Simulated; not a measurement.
**C₅H₁₁AlO: density, localisation and related maps**

Input file:

```
crystal:
  periodic: [false, false, false]
  atoms:
    - symbol: C
      position_ang: [-1.623745, -2.217937, -1.946000]
    - symbol: C
      position_ang: [-0.960716, -1.373722, -2.790644]
    - symbol: C
      position_ang: [0.512546, -1.235979, -2.916856]
    - symbol: C
      position_ang: [0.762485, -1.315779, 0.539475]
    - symbol: C
      position_ang: [-0.467182, 2.234542, -0.205938]
    - symbol: Al
      position_ang: [0.370417, -0.370128, -1.134463]
    - symbol: O
      position_ang: [-0.074778, 1.298355, -1.168848]
    - symbol: H
      position_ang: [-1.101798, -3.020072, -1.397155]
    - symbol: H
      position_ang: [-2.715738, -2.159792, -1.829095]
    - symbol: H
      position_ang: [-1.563782, -0.604104, -3.308461]
    - symbol: H
      position_ang: [1.069791, -2.189087, -2.830126]
    - symbol: H
      position_ang: [0.846841, -0.635349, -3.778921]
    - symbol: H
      position_ang: [1.730221, -0.968711, 0.960394]
    - symbol: H
      position_ang: [-0.012445, -1.131407, 1.311882]
    - symbol: H
      position_ang: [0.840282, -2.412209, 0.392173]
    - symbol: H
      position_ang: [-1.538391, 2.517354, -0.334240]
    - symbol: H
      position_ang: [-0.346363, 1.871545, 0.843922]
    - symbol: H
      position_ang: [0.129708, 3.171051, -0.299796]
basis:
  gaussian: {orbitals: def2-SVPD}
hamiltonian: {xc: pbe0}
output: {forces: true, orbitals: {seedname: orbitals}}
```

Launched as:

```sh
dft run input.yaml --threads 2 --pin off --max-ram 5220MiB --events-out events.jsonl --progress --plain --runs-dir runs
```

Geometry: PBE-D3(BJ)/def2-SVP.

Computed with isolated molecule in a Gaussian basis; Kohn-Sham density functional theory, functional PBE0.

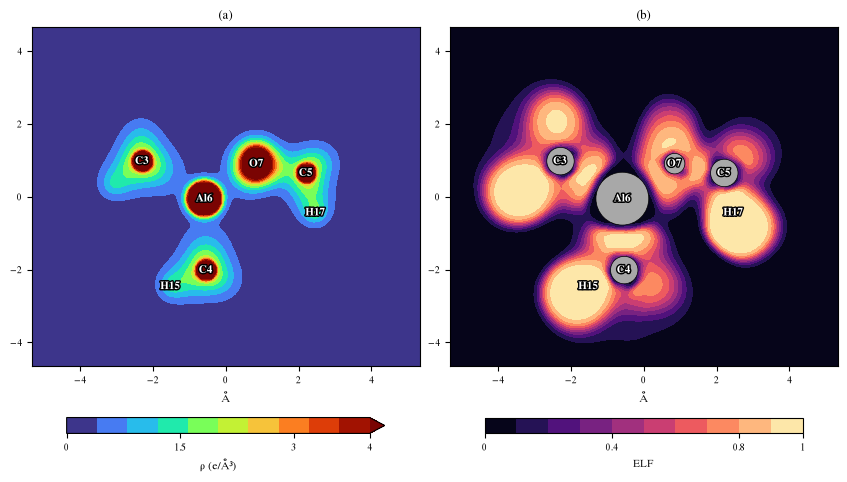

Figure 1. (a) total electron density; (b) ELF on the plane of atoms C3, Al6 and C4. Grey discs cover the atomic cores in the ELF map.

Read the bonding off the picture.

Answer. Atoms in the plane: C, Al, O and H.
C–O (1.40 Å): ρ at the midpoint is about 2.1 e/Å³, with its minimum of 1.7 e/Å³ about 0.5 Å from C; the ELF peaks at about 0.90 between the atoms (a polar covalent bond).
Al–O (1.73 Å): ρ at the midpoint is about 0.77 e/Å³; the ELF peaks at about 0.90 in the valence shell of O, 0.6 Å from its nucleus, and is about 0.30 at the midpoint.
C–Al (1.96 Å): ρ at the midpoint is about 0.72 e/Å³; the ELF peaks at about 0.95 between the atoms: a polar covalent bond.
C–H (1.11 Å): ρ at the midpoint is about 1.8 e/Å³; the ELF climbs to about 1 towards the hydrogen, as it does in any bond to H; an ordinary covalent bond to hydrogen.
The ELF also peaks beside O7, away from the bonds: lone-pair regions.

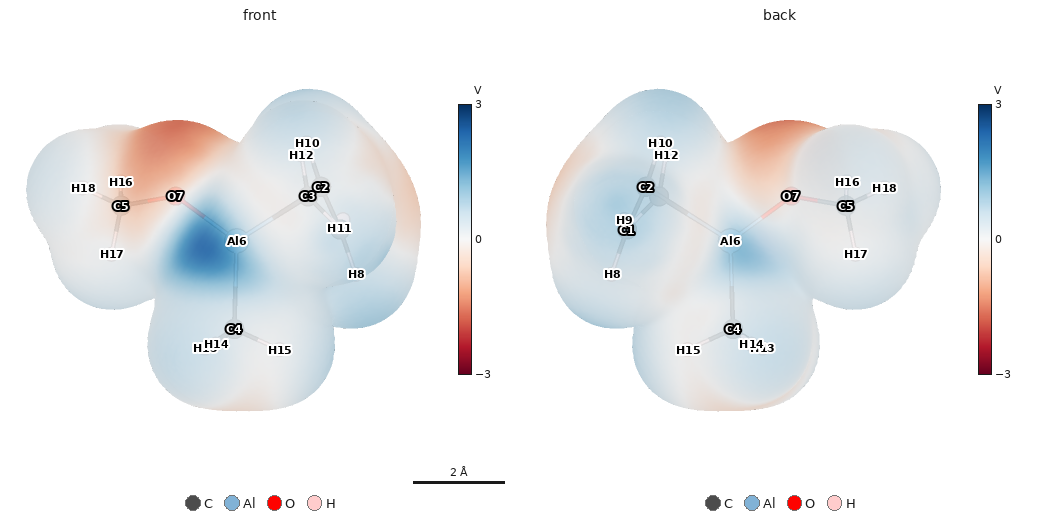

Figure 2. The molecular electrostatic potential painted on the density surface at 0.002 e/bohr³, seen from the front and from behind; the colour scale runs from red (negative) to blue (positive).

Where is the surface potential most negative and most positive?

Answer. The most negative region (about −1.5 V) lies over O7, the most positive (about +2.1 V) over Al6. O7 is a likely acceptor of a hydrogen bond.

What dipole moment does the calculation give?

Answer. Its dipole moment is 0.72 D.

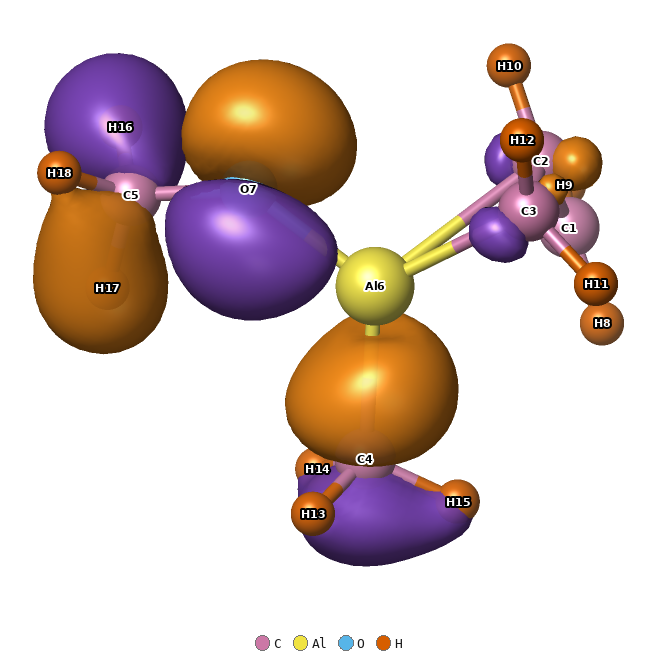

Figure 3. The HOMO−1 at ±0.1 Å⁻³ᐟ² (orange and purple are the two phases), seen across its widest extent.

Where does this orbital lie, and at what energy?

Answer. Its weight (Hirshfeld) is mainly on O7 (about 45 %), C4 (about 15 %), C5 (about 10 %), Al6 (about 10 %) and H16 (about 5 %). Its energy is −7.65 eV.

Timing: the run behind this (18 atoms in its input) took 27 s (wall time) on 2 threads of Intel Xeon at 2.5 GHz (Skylake/Cascade Lake). The host was shared, so the time is rough. The program was a development build.
